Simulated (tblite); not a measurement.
# C4H6AlF3N2: the cost of one run

Computed with tblite 0.8.0 and PySCF 2.14.0, with density-fitted response routines of our own, on a single molecule in the gas phase. Atoms count from 0, in the outputs and in this text.

## 1. Starting geometry

16 atoms, charge 0, multiplicity 1; geometry from: force field or distance geometry start.

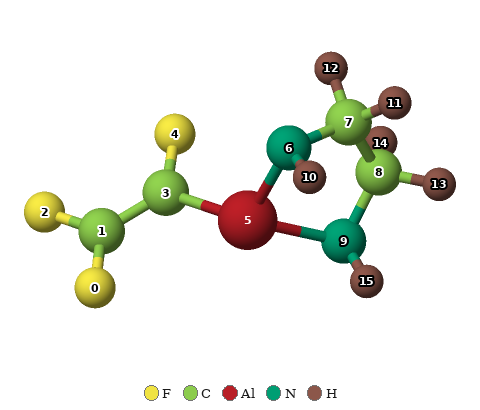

The starting geometry (fluorine yellow, carbon green, aluminium red, nitrogen teal, hydrogen brown), atoms numbered.

## 2. Relaxing the molecule with GFN2-xTB

What the job is given:

```
{"job": {"kind": "relax", "xc": "GFN2-xTB", "basis": "xTB"}, "charge": 0, "multiplicity": 1}
F      3.119300     0.848800    -1.699200
C      3.210400    -0.109600    -0.732500
F      4.395900    -0.737300    -0.440400
C      2.108400    -0.438900    -0.036900
F      2.156200    -1.405400     0.963400
Al     0.409300     0.471400    -0.457700
N     -0.546600     1.436400     0.904500
C     -1.419500     0.419100     1.329500
C     -1.753400    -0.627800     0.384400
N     -1.122800    -0.612300    -0.861800
H     -1.092700     2.198900     0.422000
H     -2.367400     0.895400     1.715500
H     -0.992000    -0.050500     2.264200
H     -2.866500    -0.623000     0.185500
H     -1.576000    -1.601600     0.866100
H     -1.670400    -0.054800    -1.550500
```

Started as:

```sh
> OMP_NUM_THREADS=1 python probes_run.py task.json out
```

This one command runs all jobs of the session in turn.

Q: Estimate the wall time of this first job on 1 thread of Arm Neoverse N1, shared host.

About 1.8 s.
